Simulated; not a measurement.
# Amorphous Zn₀.₄₇Cd₀.₅₃S: pair distribution functions

Amorphous Zn₀.₄₇Cd₀.₅₃S at 4.39 g/cm³. 76 atoms were melted at 2500 K with the Stillinger–Weber potential of Zhou and co-workers (2013) and cooled to 500 K at 5 K/ps, then annealed at 900 K for 20 ps; the structure is a snapshot at 500 K. g(r) compares the number of pairs at each distance with that of a uniform spread of atoms, here smoothed by 0.05 Å.

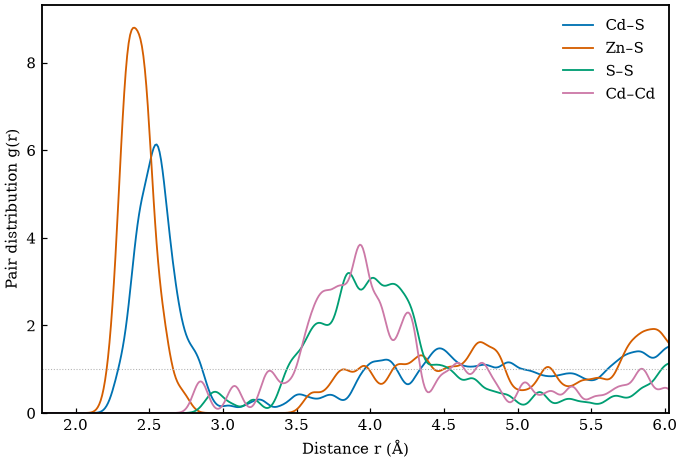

g(r) of Cd–S peaks at 2.5 Å. Counted to 3.1 Å, a Cd atom has 3.7 S neighbours on average, and 0.1 Å less or more makes that 3.6 or 3.8. The Zn–S bonds average 2.44 Å, with a spread of 0.10 Å, and no Zn–S pair lies between 2.74 and 3.57 Å, so neighbours can be counted without a choice of cutoff: 3.94 for each Zn atom on average. Beyond 6.0 Å, half the width of the box, the cell's own copies would show.

Values given without a source come from calculations.

Cost of the run (SCF, PBE, Zn9Cd10S19, 76 atoms, k-mesh 1×1×1, cutoff 420 eV): 43 s of wall time on 4 threads of Arm Neoverse V2, shared host.
